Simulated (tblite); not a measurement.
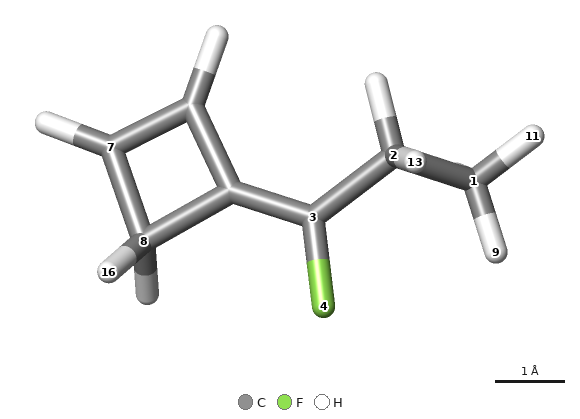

C$_{7}$H$_{9}$F, before the relaxation. A stick model, seen at a tilt.

Computed with GFN2-xTB geometry optimisation, gas phase in tblite.

```xyz
17

C    -2.6150    0.1149    0.5562
C    -1.5222    0.4516   -0.4425
C    -0.3573   -0.5094   -0.2975
F    -0.5996   -1.7971   -0.6173
C     0.8740   -0.1874    0.0867
C     1.5462    1.0187    0.4757
C     2.7221    0.3677    0.6572
C     2.1505   -0.9756    0.2660
H    -3.0003   -0.9005    0.4045
H    -2.2706    0.1940    1.5940
H    -3.4624    0.8124    0.4334
H    -1.1991    1.4800   -0.2788
H    -1.9160    0.3834   -1.4433
H     1.2381    2.0521    0.5852
H     3.7105    0.6795    0.9777
H     2.5647   -1.4306   -0.6306
H     2.1294   -1.7416    1.0502
```

> What does the optimiser find from here?

The energy falls by 1.75 kcal/mol in 46 geometry steps. The largest move after the best rigid fit is that of H9, 0.089 Å. Largest moves by element: H 0.089 Å, F 0.084 Å, C 0.051 Å. Some distances before and after: C5–C6 1.435 → 1.458 Å, C2–C3 1.517 → 1.494 Å, C2–H13 1.078 → 1.093 Å, C6–C7 1.356 → 1.341 Å. Among the angles between lasting bonds that change: C2–C3–F4 116.4° → 113.2°, C2–C3–C5 125.8° → 127.9°, C3–C2–H12 110.8° → 108.8°.

History of the run:

| step | E − E(0), kcal/mol |
| --- | --- |
| 0 | 0.00 |
| 1 | -0.99 |
| 2 | -1.23 |
| 3 | -1.38 |
| 4 | -1.54 |
| 5 | -1.62 |
| 6 | -1.67 |
| 7 | -1.69 |
| 8 | -1.70 |
| 9 | -1.71 |
| 10 | -1.71 |
| 12 | -1.71 |
| 14 | -1.72 |
| 16 | -1.72 |
| 18 | -1.72 |
| 19 | -1.72 |
| 21 | -1.73 |
| 23 | -1.73 |
| 25 | -1.73 |
| 27 | -1.73 |
| 29 | -1.74 |
| 31 | -1.74 |
| 33 | -1.74 |
| 35 | -1.74 |
| 37 | -1.75 |
| 38 | -1.75 |
| 40 | -1.75 |
| 42 | -1.75 |
| 44 | -1.75 |
| 46 | -1.75 |

Final geometry:

```xyz
17

C    -2.6125    0.1118    0.5750
C    -1.5357    0.4468   -0.4597
C    -0.3650   -0.4727   -0.3322
F    -0.6534   -1.7601   -0.6703
C     0.8600   -0.1771    0.0737
C     1.5714    1.0229    0.4985
C     2.7250    0.3650    0.6840
C     2.1480   -0.9703    0.2748
H    -2.9354   -0.9206    0.4616
H    -2.2238    0.2429    1.5822
H    -3.4743    0.7615    0.4444
H    -1.1918    1.4730   -0.3332
H    -1.9577    0.3378   -1.4622
H     1.2622    2.0456    0.6095
H     3.7112    0.6449    1.0018
H     2.5630   -1.4133   -0.6294
H     2.1018   -1.7258    1.0580
```

After the run, drawn alike:

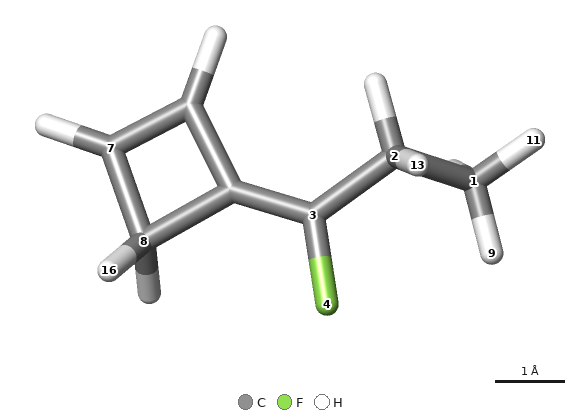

Timing: the GFN2-xTB geometry optimisation behind this (17 atoms in its input) took 0.42 s of wall time on one thread of Arm Neoverse N1, with a peak memory of 0.18 GiB. The host was shared with other jobs.
